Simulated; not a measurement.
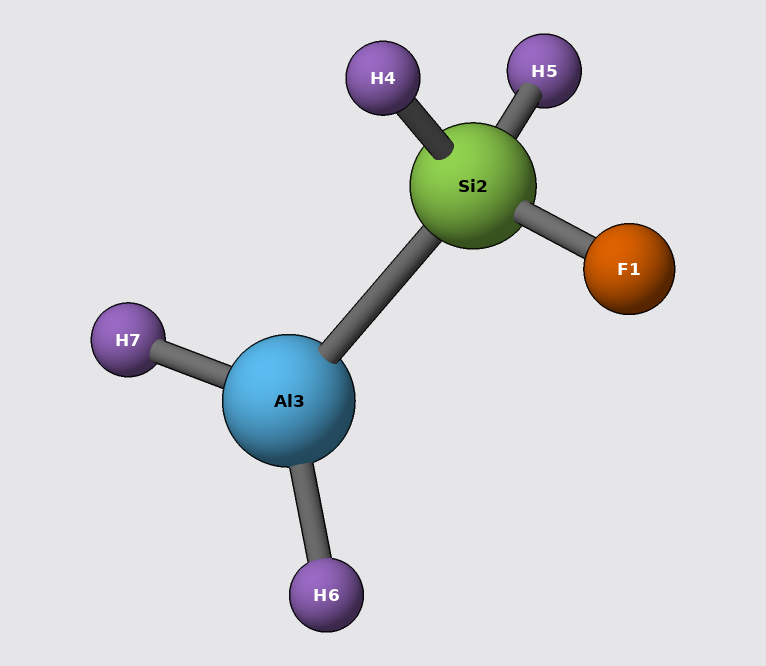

The questions are on Mulliken charges. Computed geometry: PBE0-D4/def2-TZVP optimisation. No frequency run is at hand to confirm it as a minimum. Level of theory: RKS PBE0-D4/def2-TZVP.

List the Mulliken charges.

```json
{"atom": "F1", "value (e)": "−0.32"}
{"atom": "Si2", "value (e)": "0.25"}
{"atom": "Al3", "value (e)": "0.32"}
{"atom": "H4", "value (e)": "−0.04"}
{"atom": "H5", "value (e)": "−0.04"}
{"atom": "H6", "value (e)": "−0.09"}
{"atom": "H7", "value (e)": "−0.09"}
```

Mulliken values depend strongly on the basis set and can even reverse the polarity of a bond.

Run time: the PBE0-D4/def2-TZVP relaxation behind this (7 atoms in its input) took 29 s of wall time on 2 threads of Arm Neoverse V2. The host was shared with other jobs. The program was a development build.
